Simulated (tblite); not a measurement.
# C$_{4}$H$_{7}$ClFSi: geometry relaxation

System: C$_{4}$H$_{7}$ClFSi, multiplicity 2.
Method: GFN2-xTB geometry optimisation, gas phase (tblite 0.8.0).

It belongs to a series of runs on one base structure; here: H added to sp2 C.

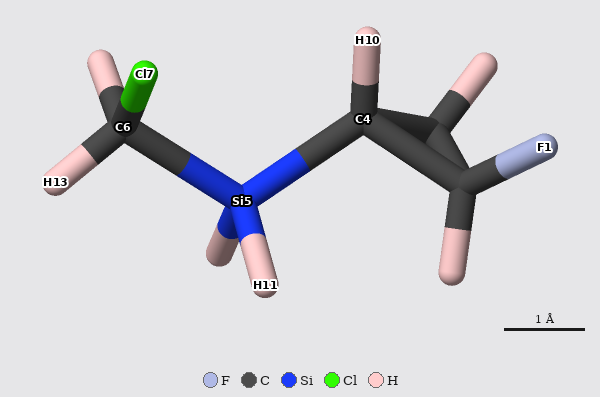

**Figure 1.** The input geometry (stick view, seen at a tilt; atoms are numbered from 1 in the order of the input). Bond lengths as drawn: C–C 1.50 to 1.53 Å, C–Cl 1.79 Å, C–F 1.36 Å, C–H 1.10 to 1.11 Å, C–Si 1.84 to 1.86 Å and H–Si 1.47 to 1.48 Å.

## Results in brief

```tsv
quantity	value
outcome	converged
total energy	−626.2627 eV
hardware	1 CPU thread, shared host
wall time	0.75 s
peak memory	0.18 GiB
```

## Input
```
{"job": {"kind": "relax", "xc": "GFN2-xTB", "basis": "xTB"}, "charge": 0, "multiplicity": 2}
F     -2.066100     2.320500     0.177200
C     -1.750100     1.016900    -0.067300
C     -2.060800    -0.057500     0.955900
C     -0.641600     0.387400     0.773300
Si     0.519000    -0.628600    -0.259900
C      2.181000    -0.877000     0.494000
Cl     2.989400     0.708300     0.662100
H     -1.818300     0.656300    -1.109600
H     -2.639200     0.224500     1.855200
H     -0.248700     1.026100     1.589100
H      0.667000     0.073400    -1.558700
H     -0.073400    -1.944800    -0.524500
H      2.787000    -1.504900    -0.191900
H      2.154100    -1.401200     1.462900
```

The first line tells a small driver script what to run in tblite; the rest is the geometry in Å.

Launched with:
```bash
OMP_NUM_THREADS=1 python <driver script> task.json out
```

## What the program printed
```
step      E/eV     max force
  0    -625.87948    2.461
  1    -626.07195    1.115
  2    -626.12253    0.447
  3    -626.14327    0.468
  4    -626.16749    0.470
  5    -626.18230    0.441
  6    -626.19113    0.246
  7    -626.19510    0.159
  8    -626.19898    0.187
  9    -626.20366    0.219
 10    -626.20777    0.172
 11    -626.21012    0.120
 12    -626.21152    0.130
 13    -626.21308    0.127
 14    -626.21537    0.161
 15    -626.21823    0.171
 16    -626.22134    0.145
 17    -626.22464    0.176
 18    -626.22807    0.169
 19    -626.23087    0.140
 20    -626.23278    0.111
 21    -626.23435    0.107
 22    -626.23605    0.109
 23    -626.23772    0.091
 24    -626.23881    0.084
 25    -626.23935    0.080
 26    -626.23980    0.073
 27    -626.24039    0.070
 28    -626.24109    0.087
 29    -626.24177    0.069
 30    -626.24238    0.063
 31    -626.24300    0.066
 32    -626.24364    0.058
 33    -626.24414    0.052
 34    -626.24440    0.037
 35    -626.24458    0.035
 36    -626.24478    0.040
 37    -626.24501    0.045
 38    -626.24519    0.034
 39    -626.24529    0.021
 40    -626.24537    0.021
 41    -626.24547    0.033
 42    -626.24562    0.038
 43    -626.24581    0.036
 44    -626.24597    0.029
 45    -626.24608    0.031
 46    -626.24618    0.032
 47    -626.24630    0.031
 48    -626.24644    0.037
 49    -626.24658    0.039
 50    -626.24669    0.025
 51    -626.24677    0.031
 52    -626.24686    0.029
 53    -626.24695    0.029
 54    -626.24705    0.031
 55    -626.24714    0.026
 56    -626.24722    0.029
 57    -626.24731    0.026
 58    -626.24741    0.032
 59    -626.24750    0.032
 60    -626.24756    0.022
 61    -626.24761    0.024
 62    -626.24767    0.024
 63    -626.24777    0.028
 64    -626.24789    0.033
 65    -626.24805    0.033
 66    -626.24824    0.053
 67    -626.24850    0.058
 68    -626.24877    0.041
 69    -626.24898    0.034
 70    -626.24916    0.036
 71    -626.24937    0.042
 72    -626.24974    0.063
 73    -626.25050    0.099
 74    -626.25179    0.135
 75    -626.25315    0.116
 76    -626.25430    0.142
 77    -626.25426    0.140
 78    -626.25597    0.073
 79    -626.25649    0.069
 80    -626.25747    0.087
 81    -626.25824    0.060
 82    -626.25867    0.183
 83    -626.25982    0.060
 84    -626.26020    0.050
 85    -626.26044    0.050
 86    -626.26075    0.043
 87    -626.26118    0.052
 88    -626.26141    0.056
 89    -626.26164    0.031
 90    -626.26177    0.027
 91    -626.26186    0.031
 92    -626.26197    0.032
 93    -626.26213    0.031
 94    -626.26228    0.031
 95    -626.26240    0.026
 96    -626.26248    0.023
 97    -626.26254    0.018
 98    -626.26258    0.017
 99    -626.26262    0.013
100    -626.26264    0.013
101    -626.26267    0.013
102    -626.26269    0.012
103    -626.26271    0.011
104    -626.26273    0.009
```

## Trajectory as extended XYZ (Å, eV, eV/Å), 8 of the 105 frames kept, from step=0 to step=104
```
14
Properties=species:S:1:pos:R:3:forces:R:3 step=0 energy=-625.87948
F    -2.0661    2.3205    0.1772   -0.1430  -0.3990  -0.3410
C    -1.7501    1.0169   -0.0673   -0.2240  -1.9310   0.5640
C    -2.0608   -0.0575    0.9559    0.5130   2.4070   0.0360
C    -0.6416    0.3874    0.7733   -1.0370   0.5010   0.7530
Si    0.5190   -0.6286   -0.2599   -0.9280  -0.0230  -1.3230
C     2.1810   -0.8770    0.4940    1.3350  -0.8740   0.3430
Cl    2.9894    0.7083    0.6621   -0.0210  -0.2390   0.1090
H    -1.8183    0.6563   -1.1096    0.0190   0.9520   0.4900
H    -2.6392    0.2245    1.8552    0.4310  -0.6070  -0.6430
H    -0.2487    1.0261    1.5891   -0.0800  -0.4920  -0.4500
H     0.6670    0.0734   -1.5587    0.1120  -0.1390   0.2110
H    -0.0734   -1.9448   -0.5245   -0.0120  -0.0560   0.0480
H     2.7870   -1.5049   -0.1919   -0.1420   0.4690   0.4700
H     2.1541   -1.4012    1.4629    0.1790   0.4320  -0.2680
14
Properties=species:S:1:pos:R:3:forces:R:3 step=15 energy=-626.21823
F    -2.1438    2.3353    0.1460    0.0550   0.0700   0.0290
C    -1.7965    1.0239   -0.0441   -0.0210  -0.0570   0.0050
C    -2.0457    0.0533    0.9950   -0.0210  -0.1680  -0.0220
C    -0.6484    0.4040    0.7463   -0.0860   0.0980   0.0720
Si    0.4913   -0.6702   -0.3158   -0.0020  -0.0010  -0.1060
C     2.1982   -0.9063    0.4994    0.1150  -0.0180   0.0570
Cl    2.9781    0.6893    0.6944   -0.0460   0.0210   0.0230
H    -1.8846    0.7783   -1.0961   -0.0270   0.0510  -0.0190
H    -2.6440    0.1088    1.8786    0.0600   0.0070   0.0180
H    -0.1520    0.9907    1.5131    0.0360   0.0850  -0.0040
H     0.7231    0.0332   -1.5766    0.0300  -0.0040  -0.0870
H    -0.1137   -1.9829   -0.5346   -0.0150  -0.0740   0.0030
H     2.8639   -1.4911   -0.1306   -0.0410  -0.0180  -0.0040
H     2.1735   -1.3666    1.4829   -0.0380   0.0080   0.0350
14
Properties=species:S:1:pos:R:3:forces:R:3 step=30 energy=-626.24238
F    -2.1449    2.3473    0.2597   -0.0120   0.0130  -0.0480
C    -1.8208    1.0438   -0.0323    0.0390  -0.0070   0.0270
C    -1.9941    0.0296    0.9857    0.0340  -0.0480  -0.0020
C    -0.6223    0.4272    0.6713    0.0070   0.0070   0.0020
Si    0.4992   -0.6870   -0.3800   -0.0130   0.0080  -0.0280
C     2.1671   -0.9011    0.5307   -0.0230   0.0010  -0.0110
Cl    2.9070    0.7108    0.7445   -0.0110  -0.0080   0.0180
H    -1.9757    0.8646   -1.0908   -0.0300   0.0030   0.0550
H    -2.5337    0.0276    1.9081    0.0060   0.0280  -0.0310
H    -0.1014    1.0388    1.4057    0.0140  -0.0280  -0.0040
H     0.7842   -0.0576   -1.6721   -0.0230  -0.0070   0.0090
H    -0.1123   -2.0111   -0.5374    0.0100   0.0240  -0.0140
H     2.8695   -1.4893   -0.0550   -0.0150  -0.0010   0.0510
H     2.0775   -1.3442    1.5198    0.0170   0.0160  -0.0240
14
Properties=species:S:1:pos:R:3:forces:R:3 step=45 energy=-626.24608
F    -2.1390    2.3440    0.2580   -0.0050  -0.0080   0.0010
C    -1.8159    1.0381   -0.0240   -0.0010   0.0010  -0.0020
C    -1.9706    0.0234    0.9972    0.0040   0.0170   0.0030
C    -0.6059    0.4238    0.6577    0.0100  -0.0140   0.0070
Si    0.5011   -0.6843   -0.4115   -0.0010  -0.0150   0.0010
C     2.1471   -0.8958    0.5399   -0.0100   0.0070  -0.0110
Cl    2.8792    0.7175    0.7672    0.0030   0.0140   0.0080
H    -1.9926    0.8507   -1.0765   -0.0130  -0.0060   0.0020
H    -2.4933    0.0346    1.9289    0.0060   0.0060  -0.0030
H    -0.0675    1.0259    1.3861   -0.0030   0.0150   0.0060
H     0.7698   -0.0562   -1.7060    0.0260   0.0120   0.0120
H    -0.1104   -2.0048   -0.5786   -0.0040  -0.0190  -0.0090
H     2.8709   -1.4895   -0.0111   -0.0100  -0.0120   0.0010
H     2.0266   -1.3279    1.5305   -0.0020   0.0010  -0.0130
14
Properties=species:S:1:pos:R:3:forces:R:3 step=59 energy=-626.24750
F    -2.1359    2.3375    0.2483   -0.0060  -0.0030  -0.0030
C    -1.8224    1.0266   -0.0204   -0.0010  -0.0040   0.0000
C    -1.9607    0.0281    1.0182    0.0070  -0.0130   0.0050
C    -0.6014    0.4180    0.6489    0.0000   0.0270  -0.0170
Si    0.5028   -0.6856   -0.4276   -0.0070   0.0060   0.0010
C     2.1328   -0.9002    0.5461    0.0170   0.0090   0.0050
Cl    2.8559    0.7177    0.7756    0.0100  -0.0080   0.0050
H    -2.0224    0.8227   -1.0656    0.0000  -0.0010  -0.0040
H    -2.4651    0.0558    1.9591   -0.0010   0.0030   0.0120
H    -0.0504    1.0327    1.3584   -0.0140   0.0010   0.0030
H     0.8098   -0.0299   -1.6996   -0.0030   0.0010  -0.0040
H    -0.1077   -2.0021   -0.6273   -0.0070  -0.0010  -0.0060
H     2.8639   -1.4951    0.0067    0.0060  -0.0090   0.0050
H     2.0001   -1.3267    1.5371    0.0000  -0.0100  -0.0030
14
Properties=species:S:1:pos:R:3:forces:R:3 step=74 energy=-626.25179
F    -2.2474    2.2757    0.1848    0.0120   0.0110   0.0070
C    -1.8694    0.9714   -0.0250   -0.0670  -0.0360   0.0360
C    -1.9146    0.0285    1.0766    0.0790   0.0970   0.0010
C    -0.5919    0.4682    0.6227   -0.0440  -0.0060   0.0310
Si    0.5285   -0.6259   -0.4442    0.0440  -0.0300  -0.0440
C     2.1312   -0.9342    0.5617   -0.1080  -0.0750  -0.0320
Cl    2.9268    0.6328    0.8624    0.0180   0.0340  -0.0070
H    -2.1071    0.7003   -1.0472    0.0320  -0.0270   0.0160
H    -2.3695    0.1179    2.0424    0.0240  -0.0320  -0.0730
H    -0.0490    1.1474    1.2775   -0.0090   0.0070  -0.0050
H     0.8912    0.0659   -1.6843   -0.0020  -0.0010   0.0290
H    -0.1193   -1.9124   -0.7242    0.0260   0.0290   0.0260
H     2.8421   -1.5536    0.0185   -0.0290   0.0410   0.0510
H     1.9476   -1.3824    1.5361    0.0250  -0.0120  -0.0360
14
Properties=species:S:1:pos:R:3:forces:R:3 step=89 energy=-626.26164
F    -2.4687    2.1197    0.0921   -0.0050   0.0060   0.0230
C    -1.9518    0.8491    0.0028    0.0040  -0.0060  -0.0070
C    -1.7293    0.0697    1.2038    0.0050  -0.0080   0.0030
C    -0.5485    0.5982    0.5228    0.0010   0.0100   0.0100
Si    0.5902   -0.4984   -0.5241   -0.0280   0.0010  -0.0130
C     2.0487   -1.0092    0.6011   -0.0160  -0.0090   0.0000
Cl    2.9631    0.4551    1.0559   -0.0020   0.0030   0.0020
H    -2.2714    0.4086   -0.9338    0.0130  -0.0180  -0.0150
H    -2.0757    0.1959    2.2067   -0.0010   0.0050  -0.0150
H    -0.0313    1.4219    1.0110    0.0130   0.0100  -0.0030
H     1.1027    0.2604   -1.6656    0.0050  -0.0050   0.0080
H    -0.1047   -1.7199   -0.9383   -0.0210   0.0040  -0.0050
H     2.7469   -1.6710    0.0958    0.0060   0.0070   0.0160
H     1.7292   -1.4804    1.5277    0.0230  -0.0010  -0.0040
14
Properties=species:S:1:pos:R:3:forces:R:3 step=104 energy=-626.26273
F    -2.5012    2.0898    0.0965    0.0030  -0.0040   0.0000
C    -1.9522    0.8324    0.0066   -0.0040   0.0000  -0.0040
C    -1.6965    0.0711    1.2132   -0.0070   0.0020   0.0000
C    -0.5375    0.6206    0.5122    0.0000   0.0010  -0.0020
Si    0.5920   -0.4868   -0.5325   -0.0030  -0.0050   0.0040
C     2.0333   -1.0193    0.6057    0.0000   0.0020  -0.0020
Cl    2.9467    0.4417    1.0756   -0.0020  -0.0020   0.0020
H    -2.2685    0.3769   -0.9243   -0.0010  -0.0030   0.0030
H    -2.0380    0.2048    2.2164    0.0010   0.0000  -0.0010
H    -0.0269    1.4605    0.9784    0.0060   0.0020   0.0060
H     1.1326    0.2700   -1.6617    0.0010  -0.0010  -0.0040
H    -0.1278   -1.6892   -0.9614    0.0010   0.0060   0.0010
H     2.7365   -1.6791    0.1052    0.0010   0.0020   0.0040
H     1.7067   -1.4939    1.5279    0.0020   0.0000  -0.0070
```

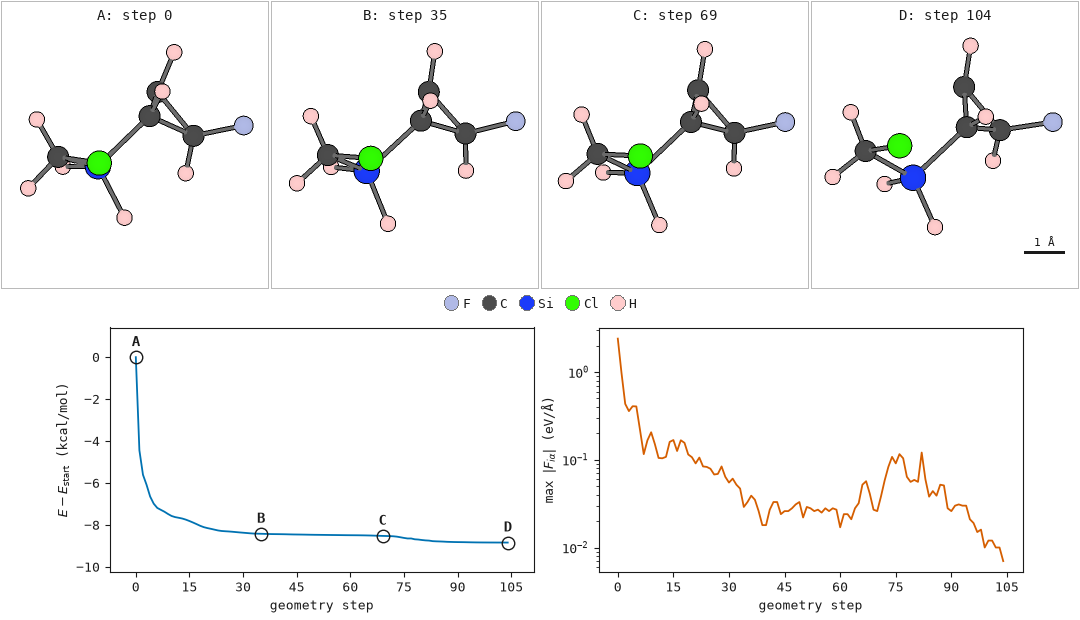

**Figure 2.** Frames of the relaxation (ball-and-stick view, seen at a tilt) above the curves, on which the letters mark them (steps are counted from 0).

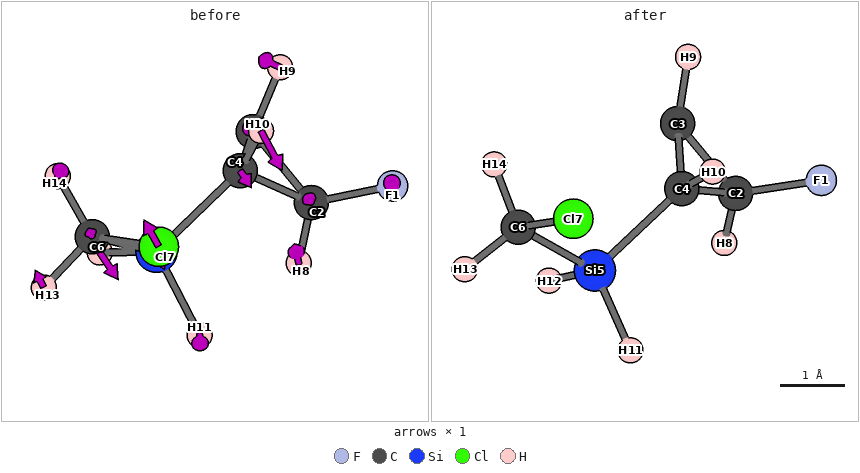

**Figure 3.** Before (left) and after (right) the relaxation, at one scale (ball-and-stick view, seen at a tilt). The pink arrows give the displacements, at true length. After 104 geometry steps the energy has fallen by 8.84 kcal/mol. The largest force component goes from 2.4 to 0.007 eV/Å. The atom that moves furthest after the best rigid fit is H10 (0.75 Å). Largest moves by element: H 0.75 Å, F 0.52 Å, Cl 0.51 Å, C 0.45 Å, Si 0.33 Å. Distances before and after: Si5–C6 1.842 → 1.912 Å, C2–C3 1.516 → 1.449 Å, C4–Si5 1.857 → 1.896 Å, C3–H9 1.106 → 1.068 Å. Among the angles that change: C2–C3–H9 118.4° → 131.3°, C3–C2–H8 113.1° → 123.1°, C4–C3–H9 121.2° → 131.1°. (Atoms are counted from 1 in the order of the input.)

Hardware used: one thread of Arm Neoverse V1. The machine was shared with other jobs.
